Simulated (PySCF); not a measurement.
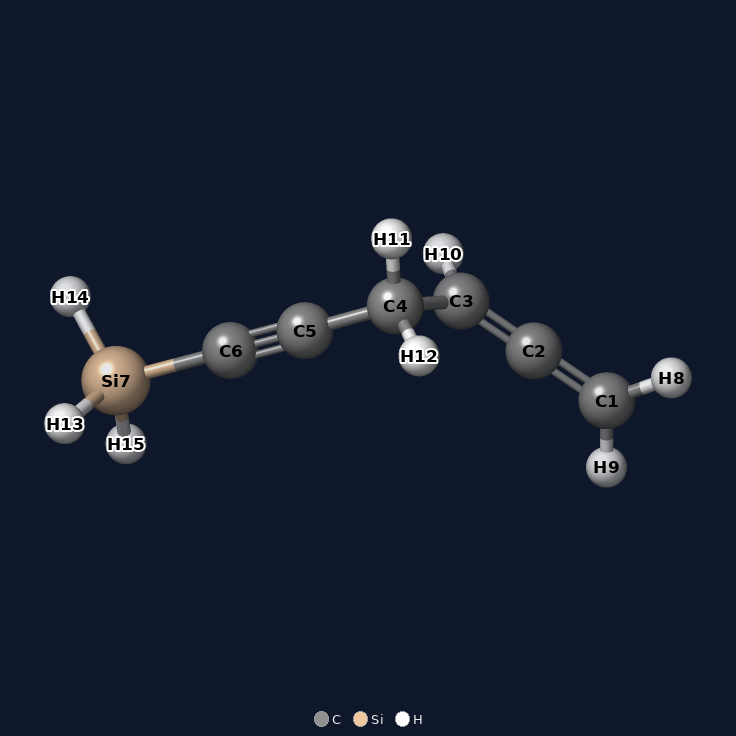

The computed structure is the end point of a GFN2-xTB optimisation. No frequency run is at hand to confirm it as a minimum. Properties computed with B3LYP/pcJ-1 indirect spin-spin coupling, non-relativistic, gas phase (PySCF 2.14.0). Isotopes: 13C, 1H, 29Si.

Give the spin–spin coupling constants of these pairs, with the number of bonds between them: C6/Si7, Si7/H13, Si7/H15, Si7/H14, C5/Si7, C4/Si7.

```csv
pair,bonds apart,J (Hz)
"C6, Si7",1,−97.5
"Si7, H13",1,−228.2
"Si7, H15",1,−227.8
"Si7, H14",1,−226.4
"C5, Si7",2,−19.9
"C4, Si7",3,−1.9
```

The geometry is semi-empirical. Around Si such bond lengths and angles can be off by a tenth of an ångström or more and by several degrees, and values that hang on the shape move with them.

Time and hardware: the B3LYP/pcJ-1 indirect spin-spin coupling run behind this (15 atoms in its input) took 1.9 min of wall time on one thread of AMD EPYC, with a peak memory of 1.1 GiB. The host was shared with other jobs, which can slow a run.
